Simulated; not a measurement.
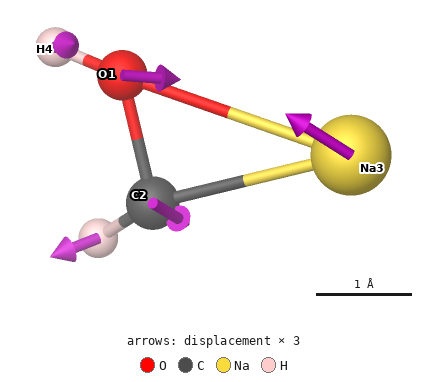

A relaxation of CH$_{2}$NaO (multiplicity 2). The starting structure is drawn; purple arrows show the displacements, 3 times their true length. The two geometries are superimposed by the best rigid fit.

Style: ball-and-stick. Shown at a tilt.

The run prepares the start of a later molecular dynamics calculation, from a guessed geometry.

Computed with UKS r2SCANh/def2-SVPD. Set-up: collinear spin; force threshold 0.02 eV/Å; at most 40 steps.

> What happened in the run?

The largest move after the best rigid fit is that of the Na atom, 0.28 Å. Largest moves by element: Na 0.28 Å, C 0.27 Å, O 0.23 Å, H 0.20 Å. Some distances before and after: Na–O 2.636 → 2.241 Å, C–Na 2.315 → 2.209 Å, C–O 1.398 → 1.468 Å, C–H 1.111 → 1.106 Å. Bond angles that change, for instance: Na–C–H 146.3° → 179.4°, Na–O–H 156.6° → 177.5°, O–C–Na 86.7° → 71.9°. Over 10 geometry steps the energy falls by 10.4 kJ/mol. The largest force component goes from 0.74 to 0.01 eV/Å.

The r2SCANh/def2-SVPD relaxation behind this (5 atoms in its input) took 72 s of wall time on 2 threads of Arm Neoverse N1, with a peak memory of 0.21 GiB. The host was shared, and the program was a development build.
